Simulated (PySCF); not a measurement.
**CH$_{8}$GeN$_{2}$OSi (SMILES O=CN[SiH2][NH][GeH3]): density, localisation and related maps**

```yaml
atoms:
  - { symbol: O, position_ang: [1.0280, 0.2325, -1.3130] }
  - { symbol: C, position_ang: [1.9272, 0.3555, -0.5068] }
  - { symbol: N, position_ang: [1.8246, -0.0418, 0.7856] }
  - { symbol: Si, position_ang: [0.3177, -0.8441, 1.3202] }
  - { symbol: N, position_ang: [-1.1057, 0.0941, 1.1385] }
  - { symbol: Ge, position_ang: [-2.0352, 0.3806, -0.4376] }
  - { symbol: H, position_ang: [2.9092, 0.8101, -0.7818] }
  - { symbol: H, position_ang: [2.6283, 0.1092, 1.3852] }
  - { symbol: H, position_ang: [0.5853, -1.1034, 2.7652] }
  - { symbol: H, position_ang: [0.1847, -2.1028, 0.5415] }
  - { symbol: H, position_ang: [-1.3217, 0.7497, 1.8836] }
  - { symbol: H, position_ang: [-1.5730, 1.6568, -1.1609] }
  - { symbol: H, position_ang: [-1.8510, -0.8684, -1.3051] }
  - { symbol: H, position_ang: [-3.5186, 0.5448, -0.0371] }
```

Geometry: PBE0-D3(BJ)/def2-SVP.

All numbers below come from PySCF 2.14.0, PBE0/def2-SVPD, SCF density, gas phase.

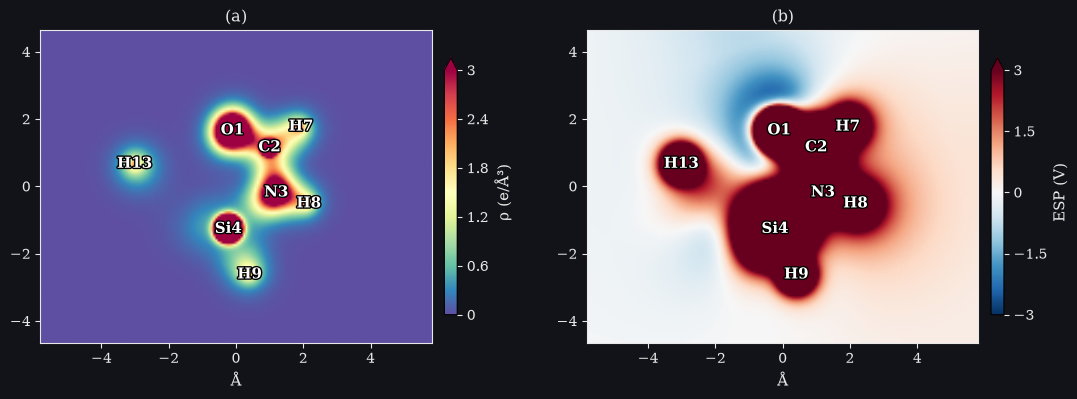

Figure 1. (a) electron density; (b) molecular electrostatic potential on the plane of atoms N3, C2 and H7.

Read the bonding off the picture.

Answer. Atoms in the plane: O, C, N, Si and H. C–O (1.21 Å): ρ is about 3.3 e/Å³ halfway. C–N (1.36 Å): ρ at the midpoint is about 2.4 e/Å³. N–H (1.01 Å): the density is about 2.8 e/Å³ at the midpoint. Si–N (1.79 Å): ρ is about 0.97 e/Å³ halfway. C–H (1.12 Å): ρ is about 2 e/Å³ halfway. In this plane, outside the dense part of the molecule, the potential is most negative (−2.3 V) near O1.

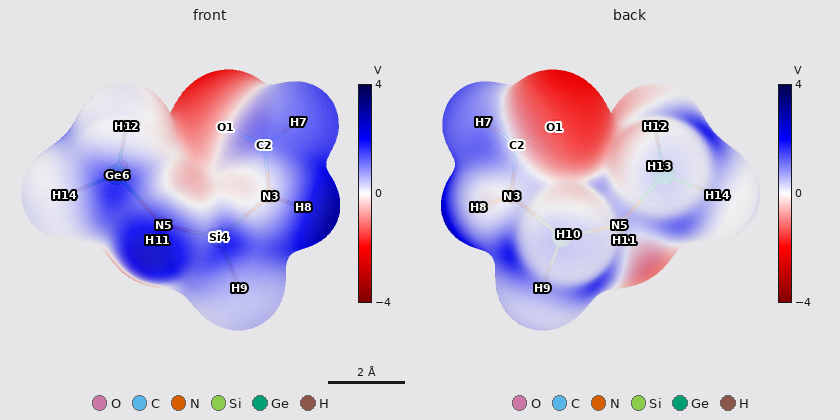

Figure 2. The electrostatic potential painted on the density surface at 0.004 e/bohr³, seen from the front and from behind; the colour scale runs from red (negative) to blue (positive).

Which sites attract a positive test charge, and which a negative one?

Answer. A positive charge is drawn to the negative regions and a negative charge to the positive ones. The most negative region (about −2.0 V) lies over O1, the most positive (about +3.0 V) over H8. O1 is a likely acceptor of a hydrogen bond.

How polar is the molecule by this calculation?

Answer. Its dipole moment is 3.29 D.

Time and hardware: the TDDFT PBE0/def2-SVPD run behind this (14 atoms in its input) took 4.5 min of wall time on one thread of Arm Neoverse V2, with a peak memory of 1 GiB. The host was shared, so the time is rough.
